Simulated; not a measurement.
GeSiH6OF2: molecular dynamics (part 1 of 3)

The run: molecular dynamics of GeSiH6OF2. Method and program: RKS PBE-D4/def2-SVP.

It belongs to a series of runs on one base structure; here: dynamics from the highest image of the converged band. Figures and captions count atoms from 1; the log counts them from 0 in places.

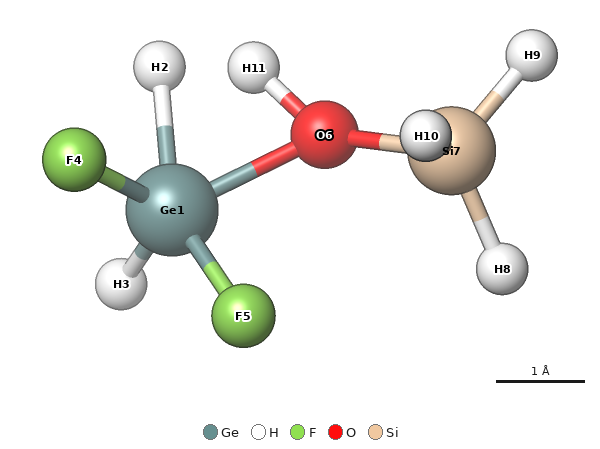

Figure 1. The structure as given in the input (ball-and-stick view, seen at a tilt; atoms are numbered from 1 in the order of the input). Sticks mark near contacts. Bond lengths as drawn: F–Ge 1.75 to 1.78 Å, Ge–H 1.54 to 1.83 Å, Ge–O 1.96 Å, H–O 1.19 Å, H–Si 1.50 Å and O–Si 1.73 Å.

### Input
```yaml
crystal:
  periodic: [false, false, false]
  atoms:
    - { symbol: Ge, position_ang: [-0.139207, 0.115825, -0.070669] }
    - { symbol: H, position_ang: [-0.356941, 0.834755, 1.603461] }
    - { symbol: H, position_ang: [1.23501, -0.538305, 0.181849] }
    - { symbol: F, position_ang: [-0.150405, 1.74212, -0.718555] }
    - { symbol: F, position_ang: [-0.708827, -0.696386, -1.546471] }
    - { symbol: O, position_ang: [-1.717405, -0.601125, 0.834602] }
    - { symbol: Si, position_ang: [-3.173656, -1.243515, 0.161704] }
    - { symbol: H, position_ang: [-2.864578, -2.574282, -0.447262] }
    - { symbol: H, position_ang: [-4.110601, -1.391934, 1.323421] }
    - { symbol: H, position_ang: [-3.738454, -0.292155, -0.847208] }
    - { symbol: H, position_ang: [-1.250435, 0.212203, 1.563828] }
basis:
  gaussian: { orbitals: def2-SVP }
hamiltonian:
  xc: pbe
  dispersion: d4
md:
  timestep: 0.5
  n_steps: 200
  ensemble: nve
  temperature: 300.0
  initial_velocities: maxwell_boltzmann
  seed: 2560
```

Hardware: 4 threads of Arm Neoverse V2, 24 GiB of memory available, shared host.

Command:
```bash
dft run input.yaml --threads 4 --pin off --max-ram 5120MiB --backend cpu --events-out ev --progress --plain --runs-dir out
```

### What the program printed
```
Engine: dft, aarch64-unknown-linux-gnu
Functional definition: PBE
  parameter kappa = 0.804
  parameter beta = 0.06672455060314922
  exchange = pbe_x(kappa = kappa, mu = beta*pi^2/3)
  correlation = pbe_c(beta = beta)
1334 factors; their error is unknown
mean field evaluation 1: about -71932.2436 eV, gradient 6.8e1 eV
mean field evaluation 2: about -71896.4380 eV, gradient 1.6e2 eV
mean field evaluation 4: about -71939.3729 eV, gradient 1.4e1 eV
mean field evaluation 8: about -71939.6914 eV, gradient 1.9e-1 eV
mean field evaluation 16: about -71939.6009 eV, gradient 5.2e-4 eV
mean field -71939.60086831 eV, -2643.7315694975 hartree, gradient 1.8e-5 eV, S^2 0.000000; 0 other end points of the search recorded, 0 dependent functions left out
the calculation of the forces begins
reference -71939.60090752 eV, -2643.7315709386 hartree; 39, 39 occupied and 83, 83 virtual orbitals, 1334 factors
md step     0: t =     0.00 fs  T =   300.0 K  F+E_penalty+E_count = -71939.82963469 eV  E_kin = 0.349002 eV  conserved = -71939.48063269 eV  (28 SCF iters)
these checks for a lower state are left out or cut short: starts, cluster_reference, orbital_swaps, neighbouring_geometries, increment
1334 factors; their error is unknown
mean field -71939.59777330 eV, -2643.7314557581 hartree, gradient 6.2e-6 eV, S^2 0.000000; 0 other end points of the search recorded, 0 dependent functions left out
the calculation of the forces begins
reference -71939.59781249 eV, -2643.7314571983 hartree; 39, 39 occupied and 83, 83 virtual orbitals, 1334 factors
md step     1: t =     0.50 fs  T =   297.3 K  F+E_penalty+E_count = -71939.82645409 eV  E_kin = 0.345837 eV  conserved = -71939.48061703 eV  (32 SCF iters, 3 dispersion substeps)
[... from here on the SCF iterations and repeated set-up lines of each step are left out, up to the last step ...]
md step     2: t =     1.00 fs  T =   289.4 K  F+E_penalty+E_count = -71939.81721686 eV  E_kin = 0.336661 eV  conserved = -71939.48055584 eV  (32 SCF iters, 3 dispersion substeps)
md step     3: t =     1.50 fs  T =   277.2 K  F+E_penalty+E_count = -71939.80290855 eV  E_kin = 0.322451 eV  conserved = -71939.48045799 eV  (32 SCF iters, 3 dispersion substeps)
md step     4: t =     2.00 fs  T =   262.0 K  F+E_penalty+E_count = -71939.78511185 eV  E_kin = 0.304777 eV  conserved = -71939.48033454 eV  (32 SCF iters, 3 dispersion substeps)
md step     5: t =     2.50 fs  T =   245.5 K  F+E_penalty+E_count = -71939.76580889 eV  E_kin = 0.285606 eV  conserved = -71939.48020326 eV  (32 SCF iters, 3 dispersion substeps)
md step     6: t =     3.00 fs  T =   229.5 K  F+E_penalty+E_count = -71939.74711278 eV  E_kin = 0.267031 eV  conserved = -71939.48008212 eV  (31 SCF iters, 3 dispersion substeps)
md step     7: t =     3.50 fs  T =   215.8 K  F+E_penalty+E_count = -71939.73098333 eV  E_kin = 0.250996 eV  conserved = -71939.47998699 eV  (32 SCF iters, 3 dispersion substeps)
md step     8: t =     4.00 fs  T =   205.5 K  F+E_penalty+E_count = -71939.71897181 eV  E_kin = 0.239043 eV  conserved = -71939.47992859 eV  (31 SCF iters, 3 dispersion substeps)
md step     9: t =     4.50 fs  T =   199.5 K  F+E_penalty+E_count = -71939.71204599 eV  E_kin = 0.232135 eV  conserved = -71939.47991050 eV  (31 SCF iters, 3 dispersion substeps)
md step    10: t =     5.00 fs  T =   198.2 K  F+E_penalty+E_count = -71939.71052916 eV  E_kin = 0.230601 eV  conserved = -71939.47992862 eV  (31 SCF iters, 3 dispersion substeps)
md step    11: t =     5.50 fs  T =   201.3 K  F+E_penalty+E_count = -71939.71416033 eV  E_kin = 0.234186 eV  conserved = -71939.47997406 eV  (31 SCF iters, 3 dispersion substeps)
md step    12: t =     6.00 fs  T =   208.2 K  F+E_penalty+E_count = -71939.72224891 eV  E_kin = 0.242216 eV  conserved = -71939.48003339 eV  (31 SCF iters, 3 dispersion substeps)
md step    13: t =     6.50 fs  T =   218.2 K  F+E_penalty+E_count = -71939.73389249 eV  E_kin = 0.253801 eV  conserved = -71939.48009159 eV  (31 SCF iters, 3 dispersion substeps)
md step    14: t =     7.00 fs  T =   230.4 K  F+E_penalty+E_count = -71939.74821401 eV  E_kin = 0.268079 eV  conserved = -71939.48013495 eV  (31 SCF iters, 3 dispersion substeps)
md step    15: t =     7.50 fs  T =   244.5 K  F+E_penalty+E_count = -71939.76457807 eV  E_kin = 0.284425 eV  conserved = -71939.48015345 eV  (31 SCF iters, 3 dispersion substeps)
md step    16: t =     8.00 fs  T =   260.1 K  F+E_penalty+E_count = -71939.78274861 eV  E_kin = 0.302606 eV  conserved = -71939.48014226 eV  (31 SCF iters, 3 dispersion substeps)
md step    17: t =     8.50 fs  T =   277.5 K  F+E_penalty+E_count = -71939.80295321 eV  E_kin = 0.322853 eV  conserved = -71939.48010067 eV  (28 SCF iters, 3 dispersion substeps)
md step    18: t =     9.00 fs  T =   297.3 K  F+E_penalty+E_count = -71939.82584721 eV  E_kin = 0.345812 eV  conserved = -71939.48003494 eV  (30 SCF iters, 3 dispersion substeps)
md step    19: t =     9.50 fs  T =   320.2 K  F+E_penalty+E_count = -71939.85240035 eV  E_kin = 0.372445 eV  conserved = -71939.47995501 eV  (32 SCF iters, 3 dispersion substeps)
md step    20: t =    10.00 fs  T =   347.2 K  F+E_penalty+E_count = -71939.88377186 eV  E_kin = 0.403896 eV  conserved = -71939.47987596 eV  (31 SCF iters, 3 dispersion substeps)
md step    21: t =    10.50 fs  T =   379.4 K  F+E_penalty+E_count = -71939.92116828 eV  E_kin = 0.441351 eV  conserved = -71939.47981690 eV  (31 SCF iters, 3 dispersion substeps)
md step    22: t =    11.00 fs  T =   417.6 K  F+E_penalty+E_count = -71939.96565783 eV  E_kin = 0.485858 eV  conserved = -71939.47980019 eV  (30 SCF iters, 3 dispersion substeps)
md step    23: t =    11.50 fs  T =   462.5 K  F+E_penalty+E_count = -71940.01793482 eV  E_kin = 0.538080 eV  conserved = -71939.47985446 eV  (30 SCF iters, 3 dispersion substeps)
md step    24: t =    12.00 fs  T =   513.9 K  F+E_penalty+E_count = -71940.07783173 eV  E_kin = 0.597812 eV  conserved = -71939.48002005 eV  (29 SCF iters, 3 dispersion substeps)
md step    25: t =    12.50 fs  T =   570.0 K  F+E_penalty+E_count = -71940.14341448 eV  E_kin = 0.663105 eV  conserved = -71939.48030984 eV  (29 SCF iters, 3 dispersion substeps)
md step    26: t =    13.00 fs  T =   627.5 K  F+E_penalty+E_count = -71940.21065855 eV  E_kin = 0.730011 eV  conserved = -71939.48064785 eV  (29 SCF iters, 3 dispersion substeps)
md step    27: t =    13.50 fs  T =   682.5 K  F+E_penalty+E_count = -71940.27482586 eV  E_kin = 0.793946 eV  conserved = -71939.48087966 eV  (29 SCF iters, 3 dispersion substeps)
md step    28: t =    14.00 fs  T =   732.5 K  F+E_penalty+E_count = -71940.33296582 eV  E_kin = 0.852110 eV  conserved = -71939.48085630 eV  (29 SCF iters, 3 dispersion substeps)
md step    29: t =    14.50 fs  T =   778.3 K  F+E_penalty+E_count = -71940.38598299 eV  E_kin = 0.905401 eV  conserved = -71939.48058167 eV  (29 SCF iters, 3 dispersion substeps)
md step    30: t =    15.00 fs  T =   823.5 K  F+E_penalty+E_count = -71940.43828093 eV  E_kin = 0.957982 eV  conserved = -71939.48029887 eV  (31 SCF iters, 3 dispersion substeps)
md step    31: t =    15.50 fs  T =   871.4 K  F+E_penalty+E_count = -71940.49405218 eV  E_kin = 1.013735 eV  conserved = -71939.48031742 eV  (30 SCF iters, 3 dispersion substeps)
md step    32: t =    16.00 fs  T =   921.6 K  F+E_penalty+E_count = -71940.55282558 eV  E_kin = 1.072139 eV  conserved = -71939.48068660 eV  (30 SCF iters, 3 dispersion substeps)
md step    33: t =    16.50 fs  T =   969.4 K  F+E_penalty+E_count = -71940.60885345 eV  E_kin = 1.127730 eV  conserved = -71939.48112311 eV  (30 SCF iters, 3 dispersion substeps)
md step    34: t =    17.00 fs  T =  1009.1 K  F+E_penalty+E_count = -71940.65528469 eV  E_kin = 1.173981 eV  conserved = -71939.48130352 eV  (30 SCF iters, 3 dispersion substeps)
md step    35: t =    17.50 fs  T =  1038.3 K  F+E_penalty+E_count = -71940.68902469 eV  E_kin = 1.207889 eV  conserved = -71939.48113571 eV  (30 SCF iters, 3 dispersion substeps)
md step    36: t =    18.00 fs  T =  1058.6 K  F+E_penalty+E_count = -71940.71231348 eV  E_kin = 1.231563 eV  conserved = -71939.48075065 eV  (28 SCF iters, 3 dispersion substeps)
md step    37: t =    18.50 fs  T =  1074.9 K  F+E_penalty+E_count = -71940.73083734 eV  E_kin = 1.250491 eV  conserved = -71939.48034637 eV  (30 SCF iters, 3 dispersion substeps)
md step    38: t =    19.00 fs  T =  1092.1 K  F+E_penalty+E_count = -71940.75060088 eV  E_kin = 1.270535 eV  conserved = -71939.48006593 eV  (29 SCF iters, 3 dispersion substeps)
md step    39: t =    19.50 fs  T =  1113.8 K  F+E_penalty+E_count = -71940.77571050 eV  E_kin = 1.295737 eV  conserved = -71939.47997388 eV  (29 SCF iters, 3 dispersion substeps)
md step    40: t =    20.00 fs  T =  1141.1 K  F+E_penalty+E_count = -71940.80753650 eV  E_kin = 1.327444 eV  conserved = -71939.48009255 eV  (29 SCF iters, 3 dispersion substeps)
md step    41: t =    20.50 fs  T =  1172.5 K  F+E_penalty+E_count = -71940.84439188 eV  E_kin = 1.363980 eV  conserved = -71939.48041221 eV  (29 SCF iters, 3 dispersion substeps)
md step    42: t =    21.00 fs  T =  1204.0 K  F+E_penalty+E_count = -71940.88151612 eV  E_kin = 1.400674 eV  conserved = -71939.48084196 eV  (29 SCF iters, 3 dispersion substeps)
md step    43: t =    21.50 fs  T =  1230.3 K  F+E_penalty+E_count = -71940.91243890 eV  E_kin = 1.431261 eV  conserved = -71939.48117742 eV  (29 SCF iters, 3 dispersion substeps)
md step    44: t =    22.00 fs  T =  1247.4 K  F+E_penalty+E_count = -71940.93230287 eV  E_kin = 1.451130 eV  conserved = -71939.48117302 eV  (29 SCF iters, 3 dispersion substeps)
md step    45: t =    22.50 fs  T =  1255.7 K  F+E_penalty+E_count = -71940.94159174 eV  E_kin = 1.460844 eV  conserved = -71939.48074767 eV  (30 SCF iters, 3 dispersion substeps)
md step    46: t =    23.00 fs  T =  1260.9 K  F+E_penalty+E_count = -71940.94704228 eV  E_kin = 1.466863 eV  conserved = -71939.48017904 eV  (30 SCF iters, 3 dispersion substeps)
md step    47: t =    23.50 fs  T =  1269.8 K  F+E_penalty+E_count = -71940.95723295 eV  E_kin = 1.477264 eV  conserved = -71939.47996904 eV  (30 SCF iters, 3 dispersion substeps)
md step    48: t =    24.00 fs  T =  1285.0 K  F+E_penalty+E_count = -71940.97525591 eV  E_kin = 1.494931 eV  conserved = -71939.48032523 eV  (30 SCF iters, 3 dispersion substeps)
md step    49: t =    24.50 fs  T =  1302.1 K  F+E_penalty+E_count = -71940.99575274 eV  E_kin = 1.514840 eV  conserved = -71939.48091253 eV  (30 SCF iters, 3 dispersion substeps)
md step    50: t =    25.00 fs  T =  1313.9 K  F+E_penalty+E_count = -71941.00972841 eV  E_kin = 1.528487 eV  conserved = -71939.48124137 eV  (30 SCF iters, 3 dispersion substeps)
md step    51: t =    25.50 fs  T =  1315.8 K  F+E_penalty+E_count = -71941.01182233 eV  E_kin = 1.530697 eV  conserved = -71939.48112540 eV  (30 SCF iters, 3 dispersion substeps)
md step    52: t =    26.00 fs  T =  1308.9 K  F+E_penalty+E_count = -71941.00339210 eV  E_kin = 1.522680 eV  conserved = -71939.48071224 eV  (30 SCF iters, 3 dispersion substeps)
md step    53: t =    26.50 fs  T =  1298.2 K  F+E_penalty+E_count = -71940.99053516 eV  E_kin = 1.510279 eV  conserved = -71939.48025655 eV  (30 SCF iters, 3 dispersion substeps)
md step    54: t =    27.00 fs  T =  1289.6 K  F+E_penalty+E_count = -71940.98015310 eV  E_kin = 1.500203 eV  conserved = -71939.47994979 eV  (30 SCF iters, 3 dispersion substeps)
md step    55: t =    27.50 fs  T =  1286.8 K  F+E_penalty+E_count = -71940.97690383 eV  E_kin = 1.497026 eV  conserved = -71939.47987773 eV  (29 SCF iters, 3 dispersion substeps)
md step    56: t =    28.00 fs  T =  1291.0 K  F+E_penalty+E_count = -71940.98189100 eV  E_kin = 1.501830 eV  conserved = -71939.48006138 eV  (29 SCF iters, 3 dispersion substeps)
md step    57: t =    28.50 fs  T =  1299.6 K  F+E_penalty+E_count = -71940.99237668 eV  E_kin = 1.511916 eV  conserved = -71939.48046057 eV  (30 SCF iters, 3 dispersion substeps)
md step    58: t =    29.00 fs  T =  1307.8 K  F+E_penalty+E_count = -71941.00232090 eV  E_kin = 1.521381 eV  conserved = -71939.48093943 eV  (30 SCF iters, 3 dispersion substeps)
md step    59: t =    29.50 fs  T =  1309.4 K  F+E_penalty+E_count = -71941.00454433 eV  E_kin = 1.523291 eV  conserved = -71939.48125376 eV  (30 SCF iters, 3 dispersion substeps)
md step    60: t =    30.00 fs  T =  1301.0 K  F+E_penalty+E_count = -71940.99461446 eV  E_kin = 1.513457 eV  conserved = -71939.48115712 eV  (30 SCF iters, 3 dispersion substeps)
md step    61: t =    30.50 fs  T =  1284.1 K  F+E_penalty+E_count = -71940.97446960 eV  E_kin = 1.493832 eV  conserved = -71939.48063725 eV  (30 SCF iters, 3 dispersion substeps)
md step    62: t =    31.00 fs  T =  1265.5 K  F+E_penalty+E_count = -71940.95226421 eV  E_kin = 1.472194 eV  conserved = -71939.48006996 eV  (30 SCF iters, 3 dispersion substeps)
md step    63: t =    31.50 fs  T =  1252.1 K  F+E_penalty+E_count = -71940.93658432 eV  E_kin = 1.456627 eV  conserved = -71939.47995685 eV  (31 SCF iters, 3 dispersion substeps)
md step    64: t =    32.00 fs  T =  1245.4 K  F+E_penalty+E_count = -71940.92917828 eV  E_kin = 1.448801 eV  conserved = -71939.48037727 eV  (31 SCF iters, 3 dispersion substeps)
md step    65: t =    32.50 fs  T =  1240.3 K  F+E_penalty+E_count = -71940.92383131 eV  E_kin = 1.442936 eV  conserved = -71939.48089510 eV  (30 SCF iters, 3 dispersion substeps)
md step    66: t =    33.00 fs  T =  1230.5 K  F+E_penalty+E_count = -71940.91261237 eV  E_kin = 1.431544 eV  conserved = -71939.48106843 eV  (30 SCF iters, 3 dispersion substeps)
md step    67: t =    33.50 fs  T =  1213.5 K  F+E_penalty+E_count = -71940.89253550 eV  E_kin = 1.411715 eV  conserved = -71939.48082002 eV  (30 SCF iters, 3 dispersion substeps)
md step    68: t =    34.00 fs  T =  1192.0 K  F+E_penalty+E_count = -71940.86704881 eV  E_kin = 1.386689 eV  conserved = -71939.48035933 eV  (30 SCF iters, 3 dispersion substeps)
md step    69: t =    34.50 fs  T =  1171.7 K  F+E_penalty+E_count = -71940.84306427 eV  E_kin = 1.363126 eV  conserved = -71939.47993871 eV  (30 SCF iters, 3 dispersion substeps)
md step    70: t =    35.00 fs  T =  1158.1 K  F+E_penalty+E_count = -71940.82701789 eV  E_kin = 1.347300 eV  conserved = -71939.47971817 eV  (30 SCF iters, 3 dispersion substeps)
md step    71: t =    35.50 fs  T =  1154.0 K  F+E_penalty+E_count = -71940.82229748 eV  E_kin = 1.342541 eV  conserved = -71939.47975614 eV  (30 SCF iters, 3 dispersion substeps)
md step    72: t =    36.00 fs  T =  1159.0 K  F+E_penalty+E_count = -71940.82833067 eV  E_kin = 1.348288 eV  conserved = -71939.48004303 eV  (30 SCF iters, 3 dispersion substeps)
md step    73: t =    36.50 fs  T =  1169.2 K  F+E_penalty+E_count = -71940.84071341 eV  E_kin = 1.360214 eV  conserved = -71939.48049921 eV  (30 SCF iters, 3 dispersion substeps)
md step    74: t =    37.00 fs  T =  1178.9 K  F+E_penalty+E_count = -71940.85244783 eV  E_kin = 1.371502 eV  conserved = -71939.48094612 eV  (31 SCF iters, 3 dispersion substeps)
md step    75: t =    37.50 fs  T =  1182.6 K  F+E_penalty+E_count = -71940.85683854 eV  E_kin = 1.375711 eV  conserved = -71939.48112726 eV  (28 SCF iters, 3 dispersion substeps)
md step    76: t =    38.00 fs  T =  1178.2 K  F+E_penalty+E_count = -71940.85148785 eV  E_kin = 1.370631 eV  conserved = -71939.48085705 eV  (30 SCF iters, 3 dispersion substeps)
md step    77: t =    38.50 fs  T =  1169.6 K  F+E_penalty+E_count = -71940.84087074 eV  E_kin = 1.360609 eV  conserved = -71939.48026156 eV  (30 SCF iters, 3 dispersion substeps)
md step    78: t =    39.00 fs  T =  1164.1 K  F+E_penalty+E_count = -71940.83410776 eV  E_kin = 1.354287 eV  conserved = -71939.47982118 eV  (31 SCF iters, 3 dispersion substeps)
md step    79: t =    39.50 fs  T =  1167.2 K  F+E_penalty+E_count = -71940.83778822 eV  E_kin = 1.357839 eV  conserved = -71939.47994905 eV  (30 SCF iters, 3 dispersion substeps)
md step    80: t =    40.00 fs  T =  1177.2 K  F+E_penalty+E_count = -71940.85002940 eV  E_kin = 1.369514 eV  conserved = -71939.48051572 eV  (30 SCF iters, 3 dispersion substeps)
md step    81: t =    40.50 fs  T =  1187.4 K  F+E_penalty+E_count = -71940.86231395 eV  E_kin = 1.381308 eV  conserved = -71939.48100600 eV  (31 SCF iters, 3 dispersion substeps)
md step    82: t =    41.00 fs  T =  1191.3 K  F+E_penalty+E_count = -71940.86697871 eV  E_kin = 1.385909 eV  conserved = -71939.48107019 eV  (30 SCF iters, 3 dispersion substeps)
md step    83: t =    41.50 fs  T =  1187.9 K  F+E_penalty+E_count = -71940.86263025 eV  E_kin = 1.381886 eV  conserved = -71939.48074436 eV  (31 SCF iters, 3 dispersion substeps)
md step    84: t =    42.00 fs  T =  1180.8 K  F+E_penalty+E_count = -71940.85393621 eV  E_kin = 1.373661 eV  conserved = -71939.48027555 eV  (29 SCF iters, 3 dispersion substeps)
md step    85: t =    42.50 fs  T =  1176.0 K  F+E_penalty+E_count = -71940.84798485 eV  E_kin = 1.368084 eV  conserved = -71939.47990085 eV  (30 SCF iters, 3 dispersion substeps)
md step    86: t =    43.00 fs  T =  1178.3 K  F+E_penalty+E_count = -71940.85053941 eV  E_kin = 1.370781 eV  conserved = -71939.47975809 eV  (30 SCF iters, 3 dispersion substeps)
md step    87: t =    43.50 fs  T =  1189.6 K  F+E_penalty+E_count = -71940.86380355 eV  E_kin = 1.383911 eV  conserved = -71939.47989275 eV  (30 SCF iters, 3 dispersion substeps)
md step    88: t =    44.00 fs  T =  1208.1 K  F+E_penalty+E_count = -71940.88568838 eV  E_kin = 1.405415 eV  conserved = -71939.48027382 eV  (30 SCF iters, 3 dispersion substeps)
md step    89: t =    44.50 fs  T =  1228.8 K  F+E_penalty+E_count = -71940.91030168 eV  E_kin = 1.429522 eV  conserved = -71939.48077955 eV  (30 SCF iters, 3 dispersion substeps)
md step    90: t =    45.00 fs  T =  1245.3 K  F+E_penalty+E_count = -71940.92993741 eV  E_kin = 1.448755 eV  conserved = -71939.48118290 eV  (30 SCF iters, 3 dispersion substeps)
md step    91: t =    45.50 fs  T =  1252.8 K  F+E_penalty+E_count = -71940.93870803 eV  E_kin = 1.457489 eV  conserved = -71939.48121917 eV  (30 SCF iters, 3 dispersion substeps)
md step    92: t =    46.00 fs  T =  1251.3 K  F+E_penalty+E_count = -71940.93651914 eV  E_kin = 1.455733 eV  conserved = -71939.48078568 eV  (30 SCF iters, 3 dispersion substeps)
md step    93: t =    46.50 fs  T =  1246.5 K  F+E_penalty+E_count = -71940.93026390 eV  E_kin = 1.450099 eV  conserved = -71939.48016454 eV  (30 SCF iters, 3 dispersion substeps)
md step    94: t =    47.00 fs  T =  1246.0 K  F+E_penalty+E_count = -71940.92938208 eV  E_kin = 1.449497 eV  conserved = -71939.47988466 eV  (28 SCF iters, 3 dispersion substeps)
md step    95: t =    47.50 fs  T =  1253.2 K  F+E_penalty+E_count = -71940.93809661 eV  E_kin = 1.457907 eV  conserved = -71939.48018945 eV  (30 SCF iters, 3 dispersion substeps)
md step    96: t =    48.00 fs  T =  1264.6 K  F+E_penalty+E_count = -71940.95192803 eV  E_kin = 1.471176 eV  conserved = -71939.48075239 eV  (30 SCF iters, 3 dispersion substeps)
md step    97: t =    48.50 fs  T =  1273.3 K  F+E_penalty+E_count = -71940.96235636 eV  E_kin = 1.481285 eV  conserved = -71939.48107163 eV  (30 SCF iters, 3 dispersion substeps)
md step    98: t =    49.00 fs  T =  1275.0 K  F+E_penalty+E_count = -71940.96422092 eV  E_kin = 1.483264 eV  conserved = -71939.48095732 eV  (30 SCF iters, 3 dispersion substeps)
md step    99: t =    49.50 fs  T =  1270.7 K  F+E_penalty+E_count = -71940.95886349 eV  E_kin = 1.478302 eV  conserved = -71939.48056196 eV  (29 SCF iters, 3 dispersion substeps)
md step   100: t =    50.00 fs  T =  1265.3 K  F+E_penalty+E_count = -71940.95212291 eV  E_kin = 1.471979 eV  conserved = -71939.48014351 eV  (30 SCF iters, 3 dispersion substeps)
md step   101: t =    50.50 fs  T =  1264.0 K  F+E_penalty+E_count = -71940.95041067 eV  E_kin = 1.470516 eV  conserved = -71939.47989485 eV  (30 SCF iters, 3 dispersion substeps)
```

Timing: the PBE-D4/def2-SVP dynamics run behind this (11 atoms in its input) needed 3.8 min of wall time on 4 threads of Arm Neoverse V2. The machine was shared, and the program was a development build.
